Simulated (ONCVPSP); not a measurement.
Run report: No, pseudopotential generation

Nobelium (No, Z = 102), core [Xe] 4f14, reference valence 5d10 5f14 6s2 6p6 7s2, valence charge 34. Computed at this level: ONCV potential, PBE, scalar-relativistic, made with ONCVPSP 4.0.1.

## Summary

- outcome: generated, with a ghost state
- cutoffs needed: 94 Ha and 206 Ha (the cutoffs at which the residual kinetic energy of the hardest occupied pseudo-wave falls to 1 and 0.1 mHa per electron)
- ghost test: GHOST(-) flagged for s at -782.7 eV, p at -453.5 eV, p at -287.1 eV; GHOST(+) flagged for s at 7.8 eV
- configuration tests: 1 of 4 tests not solved
- rms error of d²Exc/dni dnj: 4.00 mHa without and 2.16 mHa with the model core
- largest excitation error among the tests solved: +19 meV (all-electron minus pseudo) for 5d10 5f13 6s2 6p6 7s0
- range over which the phases arctan(r R′/R) at the test radius agree within 0.05 rad (a looser test near the poles than one of phase shifts): s: up to about 0.2 Ha; p: over the whole range computed; d: over the whole range computed; f: over the whole range computed
- hardware: 1 CPU thread, shared host
- wall time: 6.1 s

## Remarks

The potential has a bound ghost state, so it can't be used as it stands. Warnings of the program, in the generation or the tests: wellstate: negative energy specified for n= 6 l= 2; wellstate: negative energy specified for n= 7 l= 1; psatom: WARNING lschvkbb convergence error n,l,iter= 4 3 3.

## Input file
```
# ATOM AND REFERENCE CONFIGURATION
# atsym  z   nc   nv     iexc    psfile
  No 102.00   12    5        4      upf
#
#   n    l    f
    1    0    2.00
    2    0    2.00
    2    1    6.00
    3    0    2.00
    3    1    6.00
    3    2   10.00
    4    0    2.00
    4    1    6.00
    4    2   10.00
    4    3   14.00
    5    0    2.00
    5    1    6.00
    5    2   10.00
    5    3   14.00
    6    0    2.00
    6    1    6.00
    7    0    2.00
#
# PSEUDOPOTENTIAL AND OPTIMIZATION
# lmax
    3
#
#   l,   rc,      ep,       ncon, nbas, qcut
    0    2.30    0.00    4    8    5.00
    1    1.50    0.00    5    8    4.70
    2    0.85    0.00    3    7   10.30
    3    1.10    0.00    3    8   16.90
#
# LOCAL POTENTIAL
# lloc, lpopt,  rc(5),   dvloc0
    4    5    0.70    2.00
#
# VANDERBILT-KLEINMAN-BYLANDER PROJECTORs
# l, nproj, debl
    0    2    2.60
    1    3    0.80
    2    2    0.40
    3    2    1.20
#
# MODEL CORE CHARGE
# icmod, fcfact, rcfact
    3    2.50    1.60
#
# LOG DERIVATIVE ANALYSIS
# epsh1, epsh2, depsh
   -7.00    5.00    0.04
#
# OUTPUT GRID
# rlmax, drl
    6.00    0.01
#
# TEST CONFIGURATIONS
# ncnf
    4
# nvcnf
#   n    l    f
    5
    5    2   10.00
    5    3   14.00
    6    0    2.00
    6    1    6.00
    7    0    1.00
#
    5
    5    2   10.00
    5    3   14.00
    6    0    2.00
    6    1    6.00
    7    0    0.00
#
    5
    5    2   10.00
    5    3   13.00
    6    0    2.00
    6    1    6.00
    7    0    0.00
#
    5
    5    2   10.00
    5    3   12.00
    6    0    2.00
    6    1    6.00
    7    0    0.00
#
```

Command:
```bash
oncvpsp.x < No.dat > No.out
```

## Log (extracts)
```
ONCVPSP  (Optimized Norm-Conservinng Vanderbilt PSeudopotential)
scalar-relativistic version 4.0.1

#   n    l    f        energy (Ha)
    1    0    2.00    -5.5298632E+03
    2    0    2.00    -1.0773001E+03
    2    1    6.00    -8.5453939E+02
    3    0    2.00    -2.8046417E+02
    3    1    6.00    -2.2013811E+02
    3    2   10.00    -1.7664558E+02
    4    0    2.00    -7.5447781E+01
    4    1    6.00    -5.5870781E+01
    4    2   10.00    -3.9293112E+01
    4    3   14.00    -2.2744886E+01
    5    0    2.00    -1.7413148E+01
    5    1    6.00    -1.1110612E+01
    5    2   10.00    -5.3839501E+00
    5    3   14.00    -2.1236513E-01
    6    0    2.00    -2.3522091E+00
    6    1    6.00    -9.4089508E-01
    7    0    2.00    -1.5169702E-01

Reference configufation results
  iterations    35
  all-electron total energy (Ha)   -3.65924894D+04

Begin loop to  construct optimized pseudo wave functions
and semi-local pseudopoentials for all angular momenta

Calculating optimized projector #   1

 for l=   0

    Fraction of norm inside rc  0.988529
    Optimizing pswf for qcut=   5.01 a_B^-1,  ecut=  12.54 Ha
    Residual kinetic energy error=  4.89D-06 Ha

    Energy error per electron        Cutoff
         Ha          eV             Ha
         0.01000     0.27211        3.70
         0.00100     0.02721        5.56
         0.00010     0.00272        9.71
         0.00001     0.00027       11.89

Calculating optimized projector #   2

 for l=   0

    Fraction of norm inside rc  0.111938
    Optimizing pswf for qcut=   5.01 a_B^-1,  ecut=  12.54 Ha
    Residual kinetic energy error=  2.02D-05 Ha

    Energy error per electron        Cutoff
         Ha          eV             Ha
         0.01000     0.27211        2.94
         0.00100     0.02721        7.26
         0.00010     0.00272       10.78
         0.00001     0.00027       16.92

WARNING wellstate: negative energy specified for n= 7 l=  1
WARNING scattering state with energy  0.25000000
WARNING will be used for the first projector

   Wellstate for l =  1  n =  7
     eigenvalue =   0.2500
     asymptotic potential =   0.7500
     half-point radius =  4.7410

   Wellstate for l =  1  n =  8
     eigenvalue =   1.0500
     asymptotic potential =   1.5500
     half-point radius =  4.9715

Calculating optimized projector #   1

 for l=   1

    Fraction of norm inside rc  0.500595
    Optimizing pswf for qcut=   4.71 a_B^-1,  ecut=  11.07 Ha
    Residual kinetic energy error=  3.38D-02 Ha

    Energy error per electron        Cutoff
         Ha          eV             Ha
         0.01000     0.27211       23.77
         0.00100     0.02721       67.31
         0.00010     0.00272       82.47
         0.00001     0.00027       92.45

Calculating optimized projector #   2

 for l=   1

    Fraction of norm inside rc  0.072521
    Optimizing pswf for qcut=   4.71 a_B^-1,  ecut=  11.07 Ha
    Residual kinetic energy error=  8.58D-03 Ha

    Energy error per electron        Cutoff
         Ha          eV             Ha
         0.01000     0.27211       10.37
         0.00100     0.02721       32.62
         0.00010     0.00272       99.91
         0.00001     0.00027      117.16

Calculating optimized projector #   3

 for l=   1

    Fraction of norm inside rc  0.058731
    Optimizing pswf for qcut=   4.71 a_B^-1,  ecut=  11.07 Ha
    Residual kinetic energy error=  1.06D-02 Ha

    Energy error per electron        Cutoff
         Ha          eV             Ha
         0.01000     0.27211       11.21
         0.00100     0.02721       35.90
         0.00010     0.00272      102.02
         0.00001     0.00027      116.84

WARNING wellstate: negative energy specified for n= 6 l=  2
WARNING scattering state with energy  0.25000000
WARNING will be used for the first projector

   Wellstate for l =  2  n =  6
     eigenvalue =   0.2500
     asymptotic potential =   0.7500
     half-point radius =  3.0122

Calculating optimized projector #   1

 for l=   2

    Fraction of norm inside rc  0.735835
    Optimizing pswf for qcut=  10.32 a_B^-1,  ecut=  53.28 Ha
    Residual kinetic energy error=  5.87D-03 Ha

    Energy error per electron        Cutoff
         Ha          eV             Ha
         0.01000     0.27211       51.34
         0.00100     0.02721       83.05
         0.00010     0.00272      206.36
         0.00001     0.00027      255.69

Calculating optimized projector #   2

 for l=   2

    Fraction of norm inside rc  0.035578
    Optimizing pswf for qcut=  10.32 a_B^-1,  ecut=  53.28 Ha
    Residual kinetic energy error=  1.28D-03 Ha

    Energy error per electron        Cutoff
         Ha          eV             Ha
         0.01000     0.27211       43.59
         0.00100     0.02721       54.38
         0.00010     0.00272       87.40
         0.00001     0.00027      168.58

   Wellstate for l =  3  n =  6
     eigenvalue =   0.9876
     asymptotic potential =   1.4876
     half-point radius =  3.8829

Calculating optimized projector #   1

 for l=   3

    Fraction of norm inside rc  0.631610
    Optimizing pswf for qcut=  16.91 a_B^-1,  ecut= 143.04 Ha
    Residual kinetic energy error=  2.10D-07 Ha

    Energy error per electron        Cutoff
         Ha          eV             Ha
         0.01000     0.27211       77.93
         0.00100     0.02721       94.49
         0.00010     0.00272      108.69
         0.00001     0.00027      120.15

Calculating optimized projector #   2

 for l=   3

    Fraction of norm inside rc  0.050967
    Optimizing pswf for qcut=  16.91 a_B^-1,  ecut= 143.04 Ha
    Residual kinetic energy error=  2.56D-09 Ha

    Energy error per electron        Cutoff
         Ha          eV             Ha
         0.01000     0.27211       60.97
         0.00100     0.02721       80.46
         0.00010     0.00272       97.33
         0.00001     0.00027      111.32

Construct Vanderbilt / Kleinmman-Bylander projectors

B matrix Hermiticity error, ll=   0
   1   2    2.6477E-04

  Orthonormal projector coefficients  3.3895E+01  1.5121E+00

B matrix Hermiticity error, ll=   1
   1   2    1.4095E-04
   1   3   -2.3286E-04
   2   3    4.1229E-05

  Orthonormal projector coefficients -6.0302E+01  2.5737E+01  3.7808E+00

B matrix Hermiticity error, ll=   2
   1   2    1.8983E-03

  Orthonormal projector coefficients  2.3671E+01  3.7656E+00

B matrix Hermiticity error, ll=   3
   1   2    2.4035E-04

  Orthonormal projector coefficients  1.0385E+01  2.2421E+00

Model core correction analysis
  based on d2Exc/dn_idn_j

d2excae - all-electron derivatives

   -2.539464D-02   -1.621294D-02   -7.944733D-03   -3.601206D-03
   -4.904458D-04
   -1.621298D-02   -1.541097D-02   -1.416452D-02   -1.001556D-02
   -1.560337D-03
   -7.944676D-03   -1.416442D-02   -2.135788D-02   -1.636431D-02
   -1.095227D-03
   -3.601181D-03   -1.001542D-02   -1.636424D-02   -1.949839D-02
   -3.446981D-03
   -4.904460D-04   -1.560025D-03   -1.095000D-03   -3.445881D-03
   -2.655850D-02

d2excps - pseudofunction derivatives with no core correction

   -3.587212D-02   -2.122608D-02   -1.772518D-02   -4.419449D-03
   -1.050354D-03
   -2.122622D-02   -1.814622D-02   -1.657261D-02   -1.114284D-02
   -1.652609D-03
   -1.772541D-02   -1.657260D-02   -1.812802D-02   -1.375037D-02
   -1.097091D-03
   -4.419439D-03   -1.114269D-02   -1.375021D-02   -1.988363D-02
   -3.361509D-03
   -1.050365D-03   -1.652298D-03   -1.096662D-03   -3.360410D-03
   -2.655864D-02

rms 2nd derivative error    3.996133E-03

rmatch, rhocmatch    0.5572   93.3352

Teter function model core charge with specified parameters

d2excps - pseudofunction derivatives with core correction

   -2.637664D-02   -1.694815D-02   -1.349011D-02   -4.078692D-03
   -7.532063D-04
   -1.694818D-02   -1.594810D-02   -1.482535D-02   -1.093932D-02
   -1.534992D-03
   -1.349013D-02   -1.482533D-02   -1.556330D-02   -1.358038D-02
   -9.145854D-04
   -4.078673D-03   -1.093918D-02   -1.358024D-02   -1.986145D-02
   -3.350335D-03
   -7.532083D-04   -1.534680D-03   -9.143561D-04   -3.349235D-03
   -2.654532D-02

rms 2nd derivative error    2.156912E-03

Pseudoatom total energy -526.127280

Diagnostic tests using Vanderbilt-Kleinman-Bylander pseudopotentials
  1 or more projectors used as specified by nproj input data

   l    rcore       rmatch      e in        delta e   norm test  slope test

   0   2.3001796   2.3700180  -2.3522091   0.0000008   1.0001853   1.0001664
   0   2.3001796   2.3700180  -0.1516970   0.0000005   1.0000356   1.0000329

   1   1.5041984   1.5498691  -0.9408951  -0.0000095   1.0001331   1.0001654
   1   1.5041984   1.5498691   0.2500000   0.0000046   1.0003476   1.0003476
   1   1.5041984   1.5498691   1.0500000   0.0000049   1.0004260   1.0004260

   2   0.8521125   0.8779845  -5.3839501  -0.0001010   1.0005599   1.0006675
   2   0.8521125   0.8779845   0.2500000   0.0001906   1.0013211   1.0013211

   3   1.1020724   1.1355337  -0.2123651   0.0001793   1.0003117   1.0004226
   3   1.1020724   1.1355337   0.9876349   0.0003007   1.0005838   1.0005838

 Testing for bound ghosts
   n   l    E NL Schr. Eq   E Basis Diag.   E Cutoff

       0                      -28.763015     50.26  WARNING - GHOST(-)
   1   0       -2.352208       -2.352125     50.26
   2   0       -0.151697       -0.136194     50.26

       1                      -16.667551    174.24  WARNING - GHOST(-)
       1                      -10.550568    174.24  WARNING - GHOST(-)
   2   1       -0.940905       -0.939574    174.24

   3   2       -5.384051       -5.383880    356.45

   4   3       -0.212186       -0.203496    319.88

 Testing for highly-localized positive-energy ghosts
       l    <radius>/rc     E Basis Diag.   E Cutoff

       0        0.472319        0.287421     50.26  WARNING - GHOST(+)

Test configuration 0

   n   l     f        eae           eps        diff
   1   0  2.0000-5529.86323149
   2   0  2.0000-1077.30011503
   2   1  6.0000 -854.53939301
   3   0  2.0000 -280.46416750
   3   1  6.0000 -220.13810519
   3   2 10.0000 -176.64557692
   4   0  2.0000  -75.44778052
   4   1  6.0000  -55.87078147
   4   2 10.0000  -39.29311161
   4   3 14.0000  -22.74488631
   5   0  2.0000  -17.41314830
   5   1  6.0000  -11.11061221
   5   2 10.0000   -5.38395006   -5.38405108   -1.01D-04
   5   3 14.0000   -0.21236513   -0.21218580    1.79D-04
   6   0  2.0000   -2.35220913   -2.35220832    8.09D-07
   6   1  6.0000   -0.94089508   -0.94090453   -9.45D-06
   7   0  2.0000   -0.15169702   -0.15169652    5.00D-07

    Total energies and differences
      AE_ref= -3.65924894D+04  AE_tst= -3.65924894D+04  dif=  0.00D+00
      PS_ref= -5.26127280D+02  PS_tst= -5.26127280D+02  dif=  4.55D-13
      PSP excitation error= -4.55D-13

Test configuration 1

   n   l     f        eae           eps        diff
   1   0  2.0000-5530.12175616
   2   0  2.0000-1077.55776377
   2   1  6.0000 -854.79703823
   3   0  2.0000 -280.72106805
   3   1  6.0000 -220.39499648
   3   2 10.0000 -176.90248328
   4   0  2.0000  -75.70478705
   4   1  6.0000  -56.12780583
   4   2 10.0000  -39.55012795
   4   3 14.0000  -23.00182393
   5   0  2.0000  -17.67026527
   5   1  6.0000  -11.36792549
   5   2 10.0000   -5.64158403   -5.64241462   -8.31D-04
   5   3 14.0000   -0.47051223   -0.47048712    2.51D-05
   6   0  2.0000   -2.61187850   -2.61152941    3.49D-04
   6   1  6.0000   -1.19970850   -1.19947869    2.30D-04
   7   0  1.0000   -0.35988176   -0.35986030    2.15D-05

    Total energies and differences
      AE_ref= -3.65924894D+04  AE_tst= -3.65922364D+04  dif=  2.53D-01
      PS_ref= -5.26127280D+02  PS_tst= -5.25874086D+02  dif=  2.53D-01
      PSP excitation error= -1.82D-04

Test configuration 2

   n   l     f        eae           eps        diff
   1   0  2.0000-5530.42172799
   2   0  2.0000-1077.85625283
   2   1  6.0000 -855.09551677
   3   0  2.0000 -281.01832212
   3   1  6.0000 -220.69223384
   3   2 10.0000 -177.19974518
   4   0  2.0000  -76.00220232
   4   1  6.0000  -56.42524550
   4   2 10.0000  -39.84755213
   4   3 14.0000  -23.29912068
   5   0  2.0000  -17.96781365
   5   1  6.0000  -11.66576338
   5   2 10.0000   -5.93987723   -5.94261544   -2.74D-03
   5   3 14.0000   -0.76909210   -0.76968739   -5.95D-04
   6   0  2.0000   -2.91265190   -2.91220807    4.44D-04
   6   1  6.0000   -1.49770612   -1.49716866    5.37D-04

    Total energies and differences
      AE_ref= -3.65924894D+04  AE_tst= -3.65917609D+04  dif=  7.29D-01
      PS_ref= -5.26127280D+02  PS_tst= -5.25398195D+02  dif=  7.29D-01
      PSP excitation error= -5.32D-04

Test configuration 3

   n   l     f        eae           eps        diff
   1   0  2.0000-5531.03382061
   2   0  2.0000-1078.47752165
   2   1  6.0000 -855.71653521
   3   0  2.0000 -281.64908262
   3   1  6.0000 -221.32306283
   3   2 10.0000 -177.83035937
   4   0  2.0000  -76.63169731
   4   1  6.0000  -57.05436266
   4   2 10.0000  -40.47668652
   4   3 14.0000  -23.92928669
   5   0  2.0000  -18.59457532
   5   1  6.0000  -12.28864658
   5   2 10.0000   -6.55530777   -6.55844358   -3.14D-03
   5   3 13.0000   -1.34801453   -1.34861522   -6.01D-04
   6   0  2.0000   -3.47082994   -3.48254721   -1.17D-02
   6   1  6.0000   -2.00726702   -2.00584320    1.42D-03

    Total energies and differences
      AE_ref= -3.65924894D+04  AE_tst= -3.65907057D+04  dif=  1.78D+00
      PS_ref= -5.26127280D+02  PS_tst= -5.24344263D+02  dif=  1.78D+00
      PSP excitation error=  6.80D-04

Test configuration 4

psatom: WARNING lschvkbb convergence error n,l,iter=   4   3   3
ea(ii),et,emin,emax -2.121858E-01 -2.334044E-01 -2.334044E-01 -2.334044E-01
run_config: WARNING for fully non-local PS atom, stg. 1
 WARNING no output for configuration 5
```

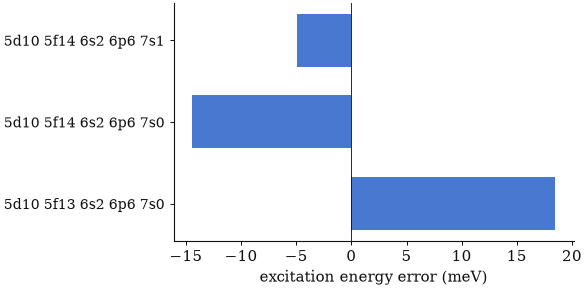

Figure 1. Errors, all-electron minus pseudo, of the energies of valence configurations relative to the unpolarised reference 5d10 5f14 6s2 6p6 7s2. Not all tests gave a result: 1 of 4 tests not solved.

- Worst configuration: 5d10 5f13 6s2 6p6 7s0 (charge +3): the error is +19 meV on an all-electron energy of +48.54 eV relative to the reference, or 0.038 %.
- Errors in meV: 5d10 5f14 6s2 6p6 7s1: -5.0; 5d10 5f14 6s2 6p6 7s0: -14; 5d10 5f13 6s2 6p6 7s0: +19.
- Configurations within 10 meV and within 50 meV: 1 and 3 of 3. The potential isn't sound: its ghost test gives GHOST(-) flagged for s at -782.7 eV, p at -453.5 eV, p at -287.1 eV; GHOST(+) flagged for s at 7.8 eV.

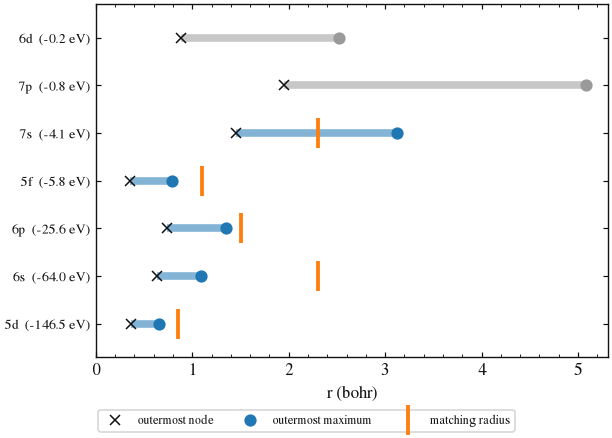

Figure 2. Outer shells of the all-electron reference atom: each bar runs from the outermost node (or the nucleus) to the outermost maximum of u(r); the tick is the radius chosen for the pseudo-wave. Shells without a tick have no pseudo-wave of their own. Levels, nodes and maxima are from ld1.x, scalar-relativistic.

- Radii against the shells: 5d: 0.85 bohr, outside the maximum; 6s: 2.30 bohr, outside the maximum; 6p: 1.50 bohr, outside the maximum; 5f: 1.10 bohr, outside the maximum; 7s: 2.30 bohr, between node and maximum.

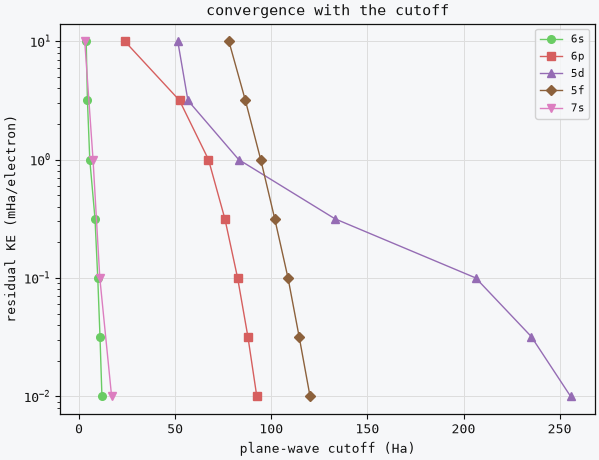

Figure 3. Residual kinetic energy of the pseudo-waves (the first of each channel, and further valence shells) beyond the plane-wave cutoff, as the generator prints it.

- Cutoffs for 1 mHa per electron: 5f: 94 Ha; 5d: 83 Ha; 6p: 67 Ha; 7s: 7.3 Ha; 6s: 5.6 Ha.
- Cutoffs for the occupied states: 94 Ha for 1 mHa and 206 Ha for 0.1 mHa per electron. The first is set by 5f.

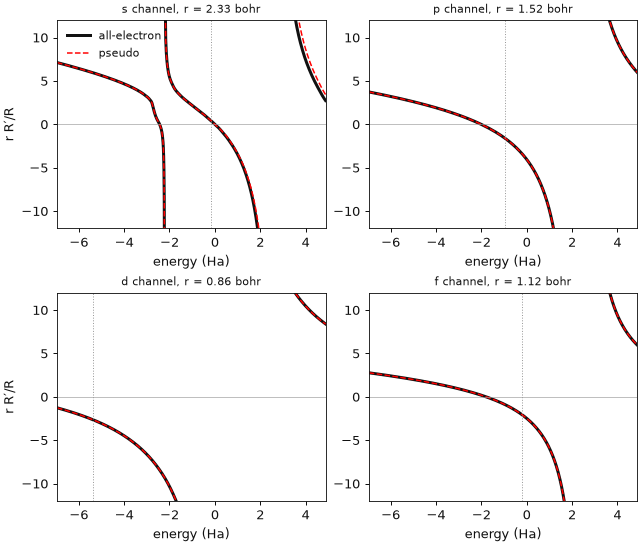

Figure 4. Logarithmic derivatives r R′/R at the test radius against energy, all-electron atom (solid) and pseudo-atom (dashed). Here R(r) is the radial function. The dotted line marks the reference energy of the channel.

- Zeros of the logarithmic derivative: s: all-electron -2.4 and 0.0 Ha, pseudo -2.4 and 0.0 Ha; p: all-electron -2.0 Ha, pseudo -2.0 Ha; d: all-electron nowhere, pseudo nowhere; f: all-electron -1.8 Ha, pseudo -1.8 Ha.
- Poles, where the radial function vanishes at the test radius: s: all-electron at -2.3 and 2.6 Ha, pseudo at -2.3 and 2.7 Ha; p: all-electron at 2.3 Ha, pseudo at 2.3 Ha; d: all-electron at 0.6 Ha, pseudo at 0.6 Ha; f: all-electron at 2.5 Ha, pseudo at 2.5 Ha.
